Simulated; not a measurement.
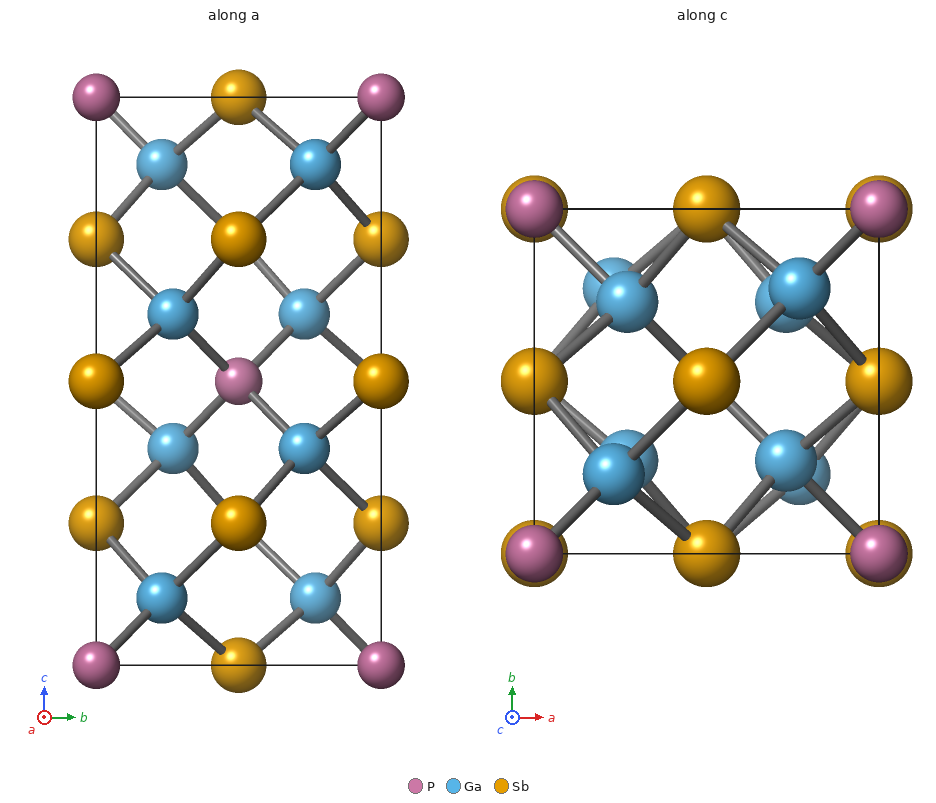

The image is a ball-and-stick drawing of a crystal, viewed along the a axis and along the c axis. Lines trace the edges of the conventional unit cell.

Ga₄Sb₃P, space group I-42m (No. 121), a = 5.96 Å, b = 5.96 Å, c = 11.89 Å, α = 90.00°, β = 90.00°, γ = 90.00°.

Method used: unnamed code, difference of finished runs, DFT, PBE, plane waves, PAW. It ran with a cutoff energy of 420 eV.

### How large a gap does the method give, if there is one?

A semiconductor at this level, with a gap of 0.28 eV.

Provenance: a structure type filled with these elements by a generator (whether the compound takes this form wasn't checked). Earlier steps of the study may have refined or changed the cell and positions. It went into a calculation with the program.
